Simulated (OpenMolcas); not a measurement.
**Run report: AlH, single-point calculation**

System: AlH, SMILES [AlH].
Method: CASPT2/cc-pVDZ (OpenMolcas 26.06).

The geometry comes from this level: PBE0-D4/def2-TZVP.

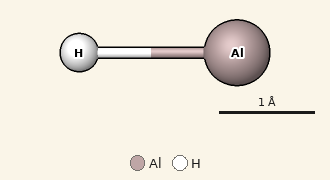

The structure as given in the input (ball-and-stick view, seen on its broad side). Sticks mark near contacts. Bond lengths as drawn: Al–H 1.66 Å.

Input:
```
* AlH CASPT2
>>> EXPORT MOLCAS_PRINT=2
&GATEWAY
Coord=struct.xyz
Basis=cc-pVDZ
Group=NoSym
&SEWARD
&RASSCF
FileOrb=$CurrDir/step2.RasOrb
Spin=1
Nactel=4 0 0
Inactive=5
Ras2=4
OrbListing=Nothing
&CASPT2
Imaginary=0.2
```

File struct.xyz:
```
2

Al     0.000000     0.000000    -0.025640
H      0.000000     0.000000     1.639110
```

Launched with:
```bash
export MOLCAS_MEM=1860
pymolcas step3.inp > step3.log
```

The program's output:
```
--- Start Module: gateway ---

                                              &GATEWAY

                       available to each process: 1.9 GB of memory, 1 thread

++    Symmetry information:
      ---------------------

                    Character Table for C1

                             E
                    a        1  x, y, xy, Rz, z, xz, Ry, yz, Rx, I
--

++    Basis set information:
      ----------------------

      Basis set label: AL.CC-PVDZ.........

      Electronic valence basis set:
      ------------------
      Associated Effective Charge  13.000000 au
      Associated Actual Charge     13.000000 au
      Nuclear Model: Point charge

      Shell  nPrim  nBasis  Cartesian Spherical Contaminant
         s      12       4        X
         p       8       3        X
         d       1       1                 X

      Basis set label: H.CC-PVDZ.........

      Electronic valence basis set:
      ------------------
      Associated Effective Charge   1.000000 au
      Associated Actual Charge      1.000000 au
      Nuclear Model: Point charge

      Shell  nPrim  nBasis  Cartesian Spherical Contaminant
         s       4       2        X
         p       1       1        X
--

++    Molecular structure info:
      -------------------------

                    ************************************************
                    **** Cartesian Coordinates / bohr, angstrom ****
                    ************************************************

     Center  Label                x              y              z                     x              y              z
        1      AL1              0.000000       0.000000      -0.048453              0.000000       0.000000      -0.025640
        2      H2               0.000000       0.000000       3.097469              0.000000       0.000000       1.639110
--

            Nuclear Potential Energy              4.13233443 au

--- Stop Module: gateway /rc=_RC_ALL_IS_WELL_ ---

--- Start Module: seward ---

                                              &SEWARD

                       available to each process: 1.9 GB of memory, 1 thread

               SEWARD will generate:
                  Multipole Moment integrals up to order  2
                  Kinetic Energy integrals
                  Nuclear Attraction integrals (point charge)
                  One-Electron Hamiltonian integrals
                  Velocity integrals
                  Orbital angular momentum around (  0.0000   0.0000   0.0648 )
                  Velocity quadrupole around (  0.0000   0.0000   0.0648 )
                  Two-Electron Repulsion integrals

                   Integrals are discarded if absolute value <: 1.00E-14
                   Integral cutoff threshold is set to       <: 1.00E-16

            Nuclear Potential Energy              4.13233443 au

      Basis set specifications :
      Symmetry species         a
      Basis functions           23

--- Stop Module: seward /rc=_RC_ALL_IS_WELL_ ---

--- Start Module: rasscf ---

                                              &RASSCF

                       available to each process: 1.9 GB of memory, 1 thread

      Header of the ONEINT file:
      --------------------------

      OrdInt status: non-squared

      Cartesian coordinates in angstrom:
      -----------------------------------------------------
      No.  Label        X            Y            Z
      -----------------------------------------------------
       1   AL1        0.00000000   0.00000000  -0.02564000
       2   H2         0.00000000   0.00000000   1.63911000
      -----------------------------------------------------
      Nuclear repulsion energy =    4.13233443

++    Wave function specifications:
      -----------------------------

      Number of closed shell electrons          10
      Number of electrons in active shells       4
      Max number of holes in RAS1 space          0
      Max nr of electrons in RAS3 space          0
      Number of inactive orbitals                5
      Number of active orbitals                  4
      Number of secondary orbitals              14
      Spin quantum number                      0.0
      State symmetry                             1
--

++    Orbital specifications:
      -----------------------

      Symmetry species                           1
                                                 a
      Frozen orbitals                            0
      Inactive orbitals                          5
      Active orbitals                            4
      RAS1 orbitals                              0
      RAS2 orbitals                              4
      RAS3 orbitals                              0
      Secondary orbitals                        14
      Deleted orbitals                           0
      Number of basis functions                 23
--

++    CI expansion specifications:
      ----------------------------

      Number of CSFs                            20
      Number of spin combinations               21
      Number of determinants                    36
      Number of root(s) required                 1
      Root chosen for geometry opt.              1
      CI root used                               1

      highest root included in the CI            1
      max. size of the explicit Hamiltonian     20
--

++    Optimization specifications:
      ----------------------------

      RASSCF algorithm: Conventional
      Maximum number of macro iterations       200
      Maximum number of SX iterations          100
      Threshold for RASSCF energy            1.000E-08
      Threshold for max MO rotation          1.000E-01
      Threshold for max BLB element          1.000E-04
      Level shift parameter                  5.000E-01
      Make Quasi-Newton update
--

      The MO-coefficients are taken from the file:
      step2.RasOrb
      Title: RASSCF average (pseudo-natural) orbitals

      Total molecular charge    0.00

      ************************************************************************************************************************
      *                                            Wave function control section                                             *
      ************************************************************************************************************************

                                         RASSCF iterations: Energy and convergence statistics
                                         ----------------------------------------------------

          iter iter root      energy       change     param      element    value   shift minimum  type update hh:mm:ss
 Nr of preliminary CI iterations:   1
        1   1    4    1  -242.48460500    0.00E+00   6.36E-04    7  11 1 -2.27E-06   0.09   0.00    SX    NO    0:00:00
        2   1    4    1  -242.48460500   -5.02E-10  -3.88E-04    7  11 1 -9.91E-07   0.09   0.00    SX    NO    0:00:00
        3   1    4    1  -242.48460500   -1.71E-10  -2.37E-04    7  11 1 -4.54E-07   0.09   0.00    SX    NO    0:00:00
        4   1    3    1  -242.48460500   -6.34E-11  -1.44E-04    7  11 1 -2.15E-07   0.09   0.00    SX    NO    0:00:00
      Convergence after  4 iterations
        5   1    3    1  -242.48460500   -2.28E-11  -1.44E-04    7  11 1 -1.22E-07   0.09   0.00    SX    NO    0:00:00

      ************************************************************************************************************************
                                                      Wave function printout:
                       occupation of active orbitals, and spin coupling of open shells (u,d: Spin up or down)
      ************************************************************************************************************************

      Note: transformation to natural orbitals
      has been made, which may change the order of the CSFs.

      printout of CI-coefficients larger than  0.05 for root  1
      energy=    -242.484605
      conf/sym  1111     Coeff  Weight
             1  2200  -0.96708 0.93524
             6  2020   0.17990 0.03236
             8  2002   0.17990 0.03236

      Natural orbitals and occupation numbers for root  1
      sym 1:   1.999941   1.870542   0.064758   0.064758

      ************************************************************************************************************************
      *                                                    Final results                                                     *
      ************************************************************************************************************************

++    Final optimization conditions:
      ------------------------------

      Average CI energy                            -242.48460500
      RASSCF energy for state  1                   -242.48460500
      Super-CI energy                                -0.00000000
      RASSCF energy change                           -0.00000000
      Max change in MO coefficients              -1.442E-04
      Max non-diagonal density matrix element    -1.436E-04
      Maximum BLB matrix element                 -1.223E-07
      (orbital pair   7,  11 in symmetry   1)
      Norm of electronic gradient            2.163E-07
--

      Final state energy(ies):
      ------------------------

::    RASSCF root number  1 Total energy:   -242.48460500
      Von Neumann Entropy (Root   1) =  0.41081

      Mulliken population analysis for root number:  1
      -----------------------------------------------

++    Molecular charges:
      ------------------

      Mulliken charges per centre
      ---------------------------

                AL1     H2
      Total   12.7602  1.2398

      N-E      0.2398 -0.2398

      Total electronic charge=   14.000000

      Total            charge=   -0.000000
--

      Expectation values of various properties for root number:  1
      -----------------------------------------------------------

++    Molecular properties:
      ---------------------

      Charge (e):
                      =   -0.0000
      Dipole Moment (debye):
      Origin of the operator (angstrom)=    0.0000    0.0000    0.0343
                   X= -6.1525E-15               Y= -5.1852E-15               Z= -1.7532E-01           Total=  1.7532E-01
      Quadrupole Moment (debye*angstrom):
      Origin of the operator (angstrom)=    0.0000    0.0000    0.0343
                  XX= -1.2426E+01              XY= -3.2204E-14              XZ=  1.5943E-14              YY= -1.2426E+01
                  YZ= -4.5524E-15              ZZ= -2.0001E+01
      In traceless form (debye*angstrom)
                  XX=  3.7877E+00              XY= -4.8307E-14              XZ=  2.3915E-14              YY=  3.7877E+00
                  YZ= -6.8286E-15              ZZ= -7.5754E+00
--

      Average orbitals are written to the RASORB file
      Natural orbitals for root   1 are written to the RASORB.1 file
      Spin density orbitals for root   1 are written to the SPDORB.1 file

--- Stop Module: rasscf /rc=_RC_ALL_IS_WELL_ ---

--- Start Module: caspt2 ---

                                              &CASPT2

                       available to each process: 1.9 GB of memory, 1 thread

++    Wave function specifications:
      -----------------------------

      Number of closed shell electrons           6
      Number of electrons in active shells       4
      Max number of holes in RAS1 space          0
      Max number of electrons in RAS3 space      0
      Number of inactive orbitals                3
      Number of active orbitals                  4
      Number of secondary orbitals              14
      Spin quantum number                      0.0
      State symmetry                             1
      Number of CSFs                            20
      Number of CASSCF root(s) available         1
      CASPT2 state passed to geometry opt.       1
      A file JOBMIX will be created
      This is a CASSCF or RASSCF reference function
--

++    Orbital specifications:
      -----------------------

      Symmetry species                           1
                                                 a
      Frozen orbitals                            2
      Inactive orbitals                          3
      Active orbitals                            4
      Secondary orbitals                        14
      Deleted orbitals                           0
      Number of basis functions                 23
--

++    CASPT2 specifications:
      ----------------------

      Type of calculation                        SS-CASPT2
      Fock operator                              state-specific
      IPEA shift                                 0.25
      Real shift                                 0.00
      Imaginary shift                            0.20
      The input orbitals will be transformed to quasi-canonical
--

--------------------------------------------------------------------------------
 Estimated memory requirements:
  POLY3 :                   250840
  RHS:                      254754
  SIGMA :                   255376
  PRPCTL:                        0
 Available workspace:    232489949

++ CASPT2 computation for group   1

********************************************************************************
 Multi-State initialization phase begins for group   1
--------------------------------------------------------------------------------
********************************************************************************
 Compute H0 matrices for state    1
--------------------------------------------------------------------------------
--------------------------------------------------------------------------------
 H0 matrices have been computed.

********************************************************************************
  CASPT2 EQUATION SOLUTION
--------------------------------------------------------------------------------

  Total nr of CASPT2 parameters:
   Before reduction:        7865
   After  reduction:        6781

 Variance of |WF0>:       0.0971390138

 The contributions to the second order correlation energy in atomic units.
-----------------------------------------------------------------------------------------------------------------------------
  IT.      VJTU        VJTI        ATVX        AIVX        VJAI        BVAT        BJAT        BJAI        TOTAL       RNORM
-----------------------------------------------------------------------------------------------------------------------------
   1    -0.000000   -0.000392   -0.002974   -0.000489   -0.001287   -0.028267   -0.000542   -0.001061   -0.035012    0.001299
   2    -0.000000   -0.000392   -0.003006   -0.000490   -0.001288   -0.028302   -0.000543   -0.001062   -0.035083    0.000144
   3    -0.000000   -0.000392   -0.003006   -0.000490   -0.001289   -0.028302   -0.000543   -0.001062   -0.035084    0.000014
   4    -0.000000   -0.000392   -0.003006   -0.000490   -0.001289   -0.028302   -0.000543   -0.001062   -0.035083    0.000002
-----------------------------------------------------------------------------------------------------------------------------

  FINAL CASPT2 RESULT:

      Reference energy:        -242.4846049998
      E2 (Non-variational):      -0.0350831628
      Shift correction:          -0.0004161578
      E2 (Variational):          -0.0354993205
      Total energy:            -242.5201043203
      Residual norm:              0.0000001834
      Reference weight:           0.98323

      Contributions to the CASPT2 correlation energy
      Active & Virtual Only:         -0.0313071648
      One Inactive Excited:          -0.0010329952
      Two Inactive Excited:          -0.0027430027

++ Denominators, etc.
--------------------------------------------------------------------------------------------------------------
 Report on small energy denominators, large coefficients, and large energy contributions.
CASE  SYMM ACTIVE-MIX  NON-ACTIVE INDICES          DENOMINATOR     RHS VALUE       COEFFICIENT     CONTRIBUTION
BVATP    1  Mu1.0001  Se1.010 Se1.010               0.83859368     -0.02706449      0.03054948     -0.00082681
BVATP    1  Mu1.0001  Se1.014 Se1.014               1.25319402     -0.04303748      0.03348822     -0.00144125
BVATP    1  Mu1.0003  Se1.015 Se1.015               1.78740512     -0.04484071      0.02561489     -0.00114859
BVATP    1  Mu1.0003  Se1.016 Se1.016               1.78740512     -0.04484071      0.02561489     -0.00114859
BVATP    1  Mu1.0003  Se1.020 Se1.010               2.06521257      0.05303392     -0.02547084     -0.00135082
BVATP    1  Mu1.0003  Se1.020 Se1.020               2.83059325     -0.08261883      0.02907831     -0.00240242
--

   (Skipping property calculation,
    use PROP keyword to activate)
--

  Total CASPT2 energies:
::    CASPT2 Root  1     Total energy:   -242.52010432

  A NEW JOBIPH FILE NAMED 'JOBMIX' IS PREPARED.
********************************************************************************
--- Stop Module: caspt2 /rc=_RC_ALL_IS_WELL_ ---

.##################.
.# Happy landing! #.
.##################.

    Timing: Wall=1.52 User=1.06 System=0.45
```

Results in brief:

```tsv
quantity	value
outcome	converged
total energy	−242.520104 hartree
CASSCF energy	−242.484605 hartree
basis functions	23
hardware	1 thread of Arm Neoverse V1, 24 GiB of memory available, shared host
wall time	1.8 s
peak memory	0.37 GiB
```
